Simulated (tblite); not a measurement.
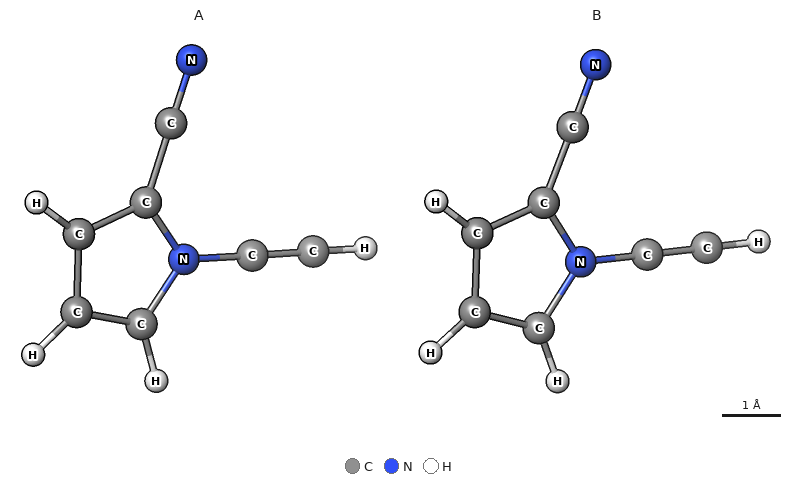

Two geometries of C7H4N2, drawn at one scale. One is the start of a relaxation, the other its converged end. A ball-and-stick model, seen at a tilt.

Level of theory: tblite 0.8.0, GFN2-xTB geometry optimisation, gas phase. 

Q: Which one is relaxed?

A: Structure B is the relaxed one. Over 41 geometry steps the energy falls by 0.265 eV. An H atom moves most after the best rigid fit: 0.17 Å. Largest moves by element: H 0.17 Å, N 0.16 Å, C 0.12 Å. Some distances before and after: C–N 1.389 → 1.339 Å, C–C 1.438 → 1.398 Å, C–H 1.101 → 1.072 Å, C–N 1.353 → 1.379 Å. Among the angles between lasting bonds that change: C–C–H 122.6° → 130.5°, N–C–H 125.3° → 120.9°, C–N–C 129.3° → 125.1°.

The GFN2-xTB geometry optimisation behind this (13 atoms in its input) took 0.22 s of wall time on one thread of Arm Neoverse V1, with a peak memory of 0.18 GiB. The host was shared, so the time is rough.
